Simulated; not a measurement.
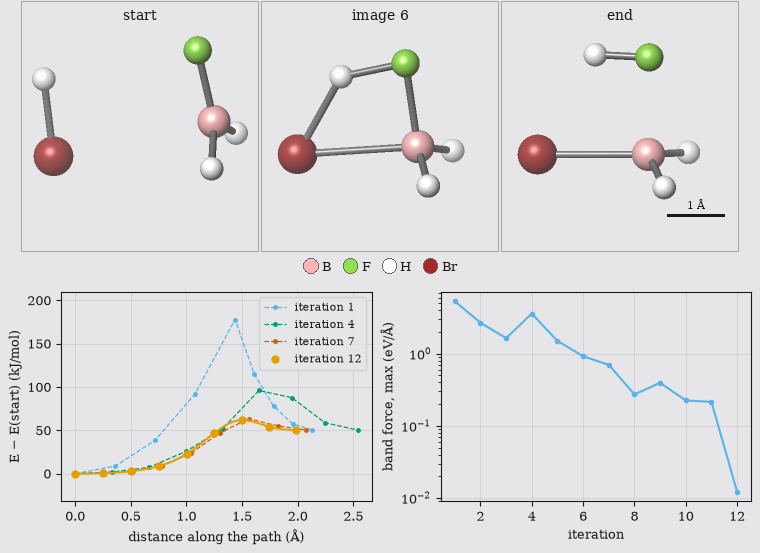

A nudged-elastic-band calculation for BH$_{3}$BrF, made up at the start of BH₂F and HBr. Images are numbered from 0 (start) to 8 (end). The plot follows the band through its iterations. A ball-and-stick model, seen at a tilt.

Theory: RKS PBE/def2-SVP. Run with 7 movable images; climbing image; force threshold 0.03 eV/Å; iteration limit 60; starting path through a guess of the saddle point.

Question: Did the band converge, and can the barrier be trusted?

Answer: The result is final at these settings. The band converged in 12 iterations. The largest component of the band force went from 5.3 to 0.012 eV/Å. The climbing image converged on the top of the path. Its vibrational analysis gives one imaginary mode (646i cm⁻¹), as a transition state must have. The first iteration put the highest image at 178.0 kJ/mol. The highest point, image 6, lies 62.0 kJ/mol above the start and 11.6 kJ/mol above the end; the end is at +50.4 kJ/mol relative to the start.

Limits of the set-up: the start holds two separate molecules, 2.9 Å apart at their closest, whose relative position is a soft coordinate and is computed without a dispersion correction.

The run took 2.3 min on 1 thread of Arm Neoverse V2, with other jobs on the host, peak memory 0.16 GiB.
